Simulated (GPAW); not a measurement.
# CH4BClS (SMILES SCBCl): a first try and a second

Wanted: energy and one-electron properties of CH4BClS, LDA (PW92)/dzp (scalar-relativistic datasets).

Program for the calculation: GPAW 26.7.0.

4 further runs of the same task are left out: 1 that didn't finish, 3 set aside as unsound or not needed.

## Step 1: Starting point

CH4BClS has 8 atoms, charge 0, and is taken as a singlet. As SMILES, `SCBCl`. The shape is that of a GFN2-xTB optimisation. This is one conformer, not always the lowest.

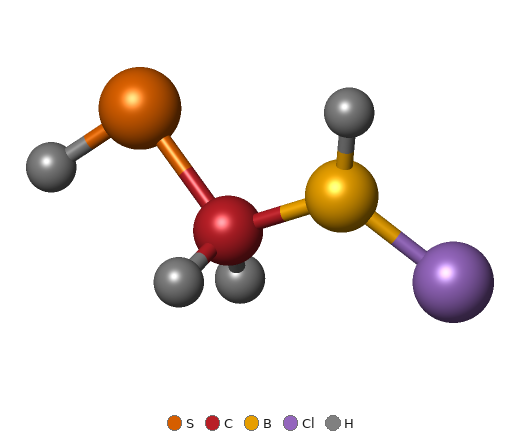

The structure, seen from a chosen angle (sulfur orange, carbon red, boron amber, chlorine purple, hydrogen grey).

## Step 2: Try one

File sp.py:

```python
import numpy as np
from ase.io.zmatrix import parse_zmatrix
from ase.units import Debye
from gpaw import GPAW

molecule = parse_zmatrix("""
S
C 1 1.842072
B 2 1.581994 1 112.30295
Cl 3 1.685667 2 119.06547 1 -155.37715
H 1 1.334152 2 95.98527 3 -173.34201
H 2 1.090747 3 113.76748 4 -32.85673
H 2 1.093428 6 107.66761 3 -121.02565
H 3 1.172553 2 121.54935 6 148.8428
""")
molecule.center(vacuum=4.5)

dft = GPAW(mode="lcao", basis="tzp", h=0.2, xc="LDA", maxiter=78, txt="-")
molecule.calc = dft

energy = molecule.get_potential_energy()
print(f"Energy: {energy:.5f} eV")
forces = molecule.get_forces()
print("Forces (eV/Ang)")
for symbol, f in zip(molecule.symbols, forces):
    print(f'{symbol:2} {f[0]:9.4f} {f[1]:9.4f} {f[2]:9.4f}')
dipole = molecule.get_dipole_moment() / Debye
print(f"Dipole = {np.linalg.norm(dipole):.3f} D")
homo, lumo = dft.get_homo_lumo()
print(f"HOMO = {homo:.3f} eV")
print(f"LUMO = {lumo:.3f} eV")
print(f"Gap = {lumo - homo:.3f} eV")
```

Started as:

```sh
$ python3 sp.py
```

What it wrote:

```text
__  _  _
 | _ |_)|_||  |
 |__||  | ||/\| - 26.7.0

units:  Angstrom and eV
cores:  1
OpenMP: False

Versions:
  Python: 3.12.14
  ASE:    3.29.0
  Numpy:  2.5.5
  Scipy:  1.18.1
  Libxc:  7.0.0

Input parameters:
  mode=LCAO(),
  basis={'default': 'tzp'},
  h=0.2,
  maxiter=78,
  xc=XC(name='LDA')
FileNotFoundError: Could not find required basis set file "S.tzp.basis".

You need to set the GPAW_SETUP_PATH environment variable to point to
the directories where PAW dataset and basis files are stored.  See
```

Run time: 2.7 s. Hardware: 1 thread of AMD EPYC (Zen 3), shared host; peak memory 0.11 GiB.

## Step 3: Reading the log

The program refused the input.

The telling line is `FileNotFoundError: Could not find required basis set file "S.tzp.basis".`. The fault: a file that the run needs isn't there. To mend it: basis set dzp in place of tzp.

## Step 4: Second attempt

File calc.py:

```python
import numpy as np
from ase.io.zmatrix import parse_zmatrix
from ase.units import Debye
from gpaw import GPAW

zmat = """
S
C 1 r2
B 2 r3 1 a3
Cl 3 r4 2 a4 1 d4
H 1 r5 2 a5 3 d5
H 2 r6 3 a6 4 d6
H 2 r7 6 a7 3 d7
H 3 r8 2 a8 6 d8
"""
values = dict(r2=1.842072, r3=1.581994, a3=112.30295, r4=1.685667, a4=119.06547, d4=-155.37715, r5=1.334152, a5=95.98527, d5=-173.34201, r6=1.090747, a6=113.76748, d6=-32.85673, r7=1.093428, a7=107.66761, d7=-121.02565, r8=1.172553, a8=121.54935, d8=148.8428)
molecule = parse_zmatrix(zmat, defs=values)
molecule.center(vacuum=4.5)

gpaw_calc = GPAW(mode='lcao', basis='dzp', h=0.2, xc='LDA', maxiter=100, txt='-')
molecule.calc = gpaw_calc

energy = molecule.get_potential_energy()
print(f'Energy = {energy:.5f} eV')
forces = molecule.get_forces()
print('Forces (eV/Ang)')
for symbol, f in zip(molecule.symbols, forces):
    print(f'{symbol:2} {f[0]:9.4f} {f[1]:9.4f} {f[2]:9.4f}')
dipole = molecule.get_dipole_moment() / Debye
print(f'Dipole: {np.linalg.norm(dipole):.3f} D')
homo, lumo = gpaw_calc.get_homo_lumo()
print(f'HOMO = {homo:.3f} eV')
print(f'LUMO = {lumo:.3f} eV')
print(f'Gap                     {lumo - homo:.3f} eV')
```

Started as:

```sh
$ python3 calc.py
```

What it wrote:

```text
[...]
Number of symmetries: 1
[...]
  Number of IBZ points: 1
[...]
basis functions: 72
Spin-components: 1 (collinear spins)
Bands:           19
[...]
  Valence electrons: 24.0
[...]
  Grid points: [64 64 52]
  Charge: 0.0  # |e|
[...]
    cutoffs:
[...]
occupation numbers:
  # Zero width
[...]
xc functional:
  name: None
[...]
|iter     |     time |      energy | eigst |  dens |
[...]
|iter:   1| 00:00:19 |  -38.732222 |      c|       |
[...]
|iter:   9| 00:00:31 |  -36.860479c|      c| -4.35c|
Converged in 9 steps
[...]
Energy contributions relative to reference atoms: (reference = -25073.646232)
Energy contributions:
  Kinetic:          36.144282
  Coulomb:         -36.502665
  Zero:              0.165623
  External:          0.000000
  Xc:              -36.667719
  Entropy:           0.000000
  Spinorbit:         0.000000
  ----------------------------
  Free energy:     -36.860479
  Extrapolated:    -36.860479
dipole moment: (0.236966, -0.242590, 0.026219)  # |e|*Ang
Fermi level: -3.928
Eigenvalues  # (at kpt = [0.000, 0.000, 0.000])
| band index |      eig [eV] | occ [0-2] |
|------------|---------------|-----------|
|          0 |       -21.436 |     2.000 |
|        ... |               |           |
|          4 |       -11.041 |     2.000 |
|          5 |       -10.813 |     2.000 |
|          6 |        -9.694 |     2.000 |
|          7 |        -9.109 |     2.000 |
|          8 |        -8.780 |     2.000 |
|          9 |        -7.858 |     2.000 |
|         10 |        -7.119 |     2.000 |
|         11 |        -5.334 |     2.000 |
|         12 |        -2.523 |     0.000 |
|         13 |         0.042 |     0.000 |
[...]
Gap: 2.811 eV
Transition (v -> c):
[...]
Forces (eV/Ang)
S     0.4744    1.2057   -0.0756
C    -1.0906    1.0021   -0.2175
B    -1.0351   -1.9280    0.0839
Cl    1.4238    0.2982   -0.5512
H    -0.0847   -0.9810    0.1229
H     0.5052   -0.3539   -0.6068
H     0.4253   -0.2712    0.7450
H    -0.6140    1.0457    0.4788
Dipole: 1.634 D
HOMO = -5.334 eV
LUMO = -2.523 eV
Gap                     2.811 eV
```

Wall time 34 s (1 thread of AMD EPYC (Zen 3), shared host); peak memory 0.55 GiB.

## Step 5: Summary of results

At LDA (PW92)/dzp (scalar-relativistic datasets):

```
                                              quantity        value
energy as printed (from the program's reference atoms)  -36.8605 eV
                                         dipole moment       1.63 D
                                           HOMO energy     -5.33 eV
                                           LUMO energy     -2.52 eV
                                         HOMO–LUMO gap      2.81 eV
```
